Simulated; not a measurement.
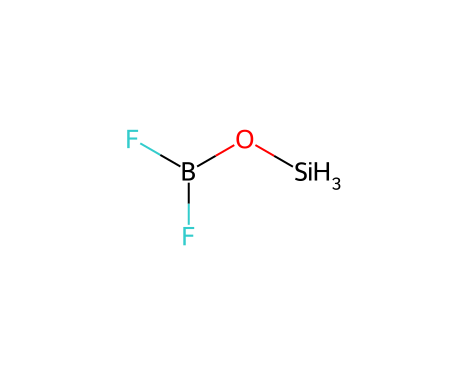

A structural formula.

> Write the SMILES.

FB(F)O[SiH3]

> Give the formula, hydrogens included.

BF2H3OSi.

> An optimisation with PBE0-D4/def2-TZVP gave a structure of which point group?

Cs. Other conformers may differ.

The parts below concern this one geometry. Atoms keep their numbers from picture to picture. The geometry was computed by an optimisation with PBE0-D4/def2-TZVP.

**Geometry**

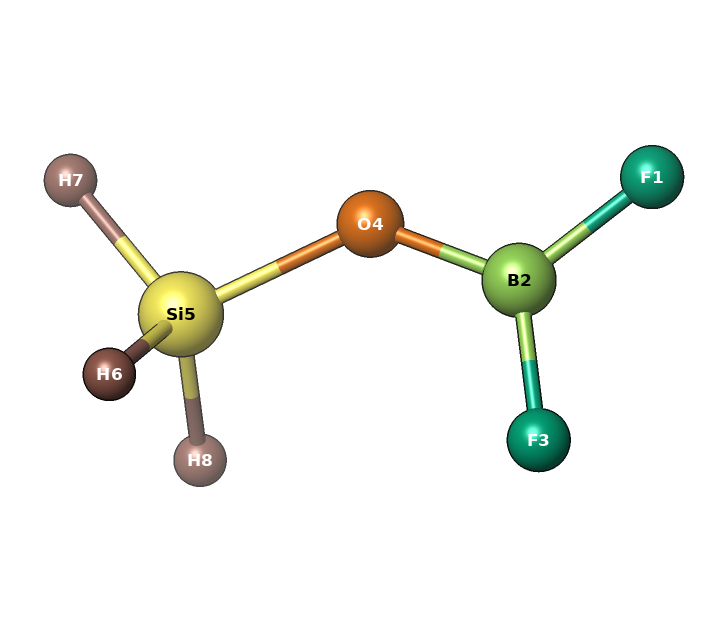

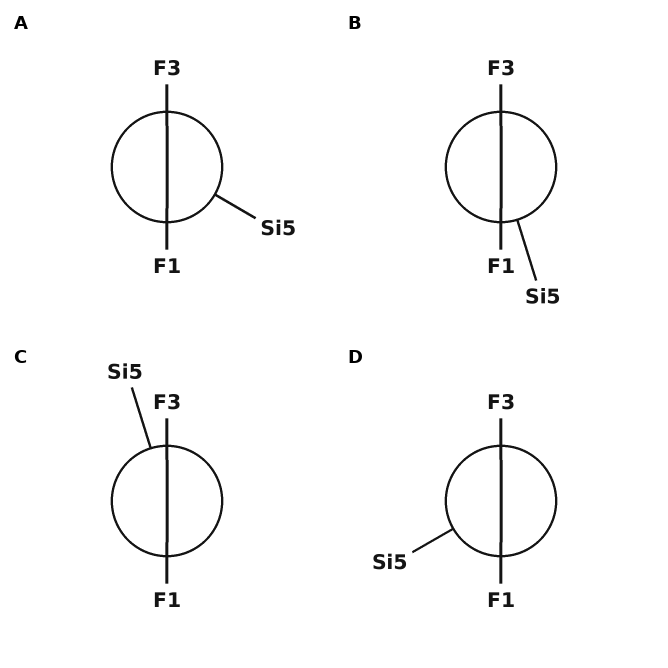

Atoms fade into the background with distance from the viewer. Bonds that would overlap in a projection are set slightly apart.

> Which Newman projection shows the view along B2–O4, with B2 in front?

C. The torsion angle F1–B2–O4–Si5 is 180°, antiperiplanar (anti).

**Vibrations**

Harmonic vibrations computed with RKS PBE0-D4/def2-TZVP at a stationary point of the same level.

> How many vibrational modes are there, and where do they lie?

18 modes: 35, 101, 103, 405, 492, 680, 701, 733, 751, 952, 955, 969, 1034, 1419, 1498, 2245, 2250, 2269 cm⁻¹.

**Levels of theory compared**

Program: an electronic-structure code.

Tabulate HOMO energy (eV) at these levels: PBE0-D4/def2-QZVPP; PBE0-D4/def2-TZVPP; revPBE-D4/def2-TZVPP; ωB97M-V/def2-QZVPP; ωB97M-V/def2-SVP; ωB97M-V/def2-TZVPP; ωB97X-V/def2-TZVPP.

| level | HOMO energy (eV) |
| --- | --- |
| PBE0-D4/def2-QZVPP | −9.68 |
| PBE0-D4/def2-TZVPP | −9.67 |
| revPBE-D4/def2-TZVPP | −8.18 |
| ωB97M-V/def2-QZVPP | −11.97 |
| ωB97M-V/def2-SVP | −11.85 |
| ωB97M-V/def2-TZVPP | −11.95 |
| ωB97X-V/def2-TZVPP | −12.13 |

**Charges**

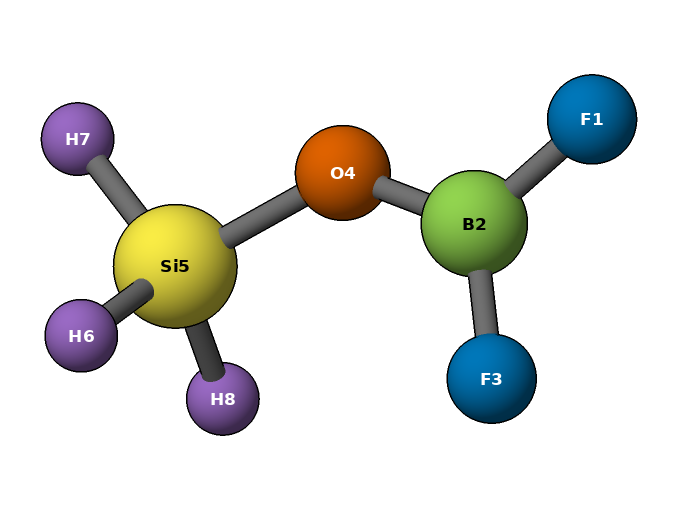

The questions are on Mulliken charges. Level of theory: RKS r2SCAN-D4/def2-TZVPP.

List the Mulliken charges.

| atom | value (e) |
| --- | --- |
| F1 | −0.24 |
| B2 | 0.62 |
| F3 | −0.26 |
| O4 | −0.38 |
| Si5 | 0.44 |
| H6 | −0.06 |
| H7 | −0.06 |
| H8 | −0.06 |

Mulliken values depend strongly on the basis set and can even reverse the polarity of a bond.

Cost: 10 timed runs behind this (inputs of 8 atoms) took 1.3 to 98 s of wall time each (median 4.6 s), on 2 threads (processor not recorded). For example: revPBE-D4/def2-TZVPP single point, 1.3 s; wB97M-V/def2-SVP single point, 2.2 s; wB97X-V/def2-TZVPP single point, 4.6 s; PBE0-D4/def2-QZVPP single point, 4.7 s; wB97M-V/def2-QZVPP single point, 10 s; PBE0-D4/def2-TZVP relaxation, 98 s. Each time covers all that its run computed. The program was a development build.
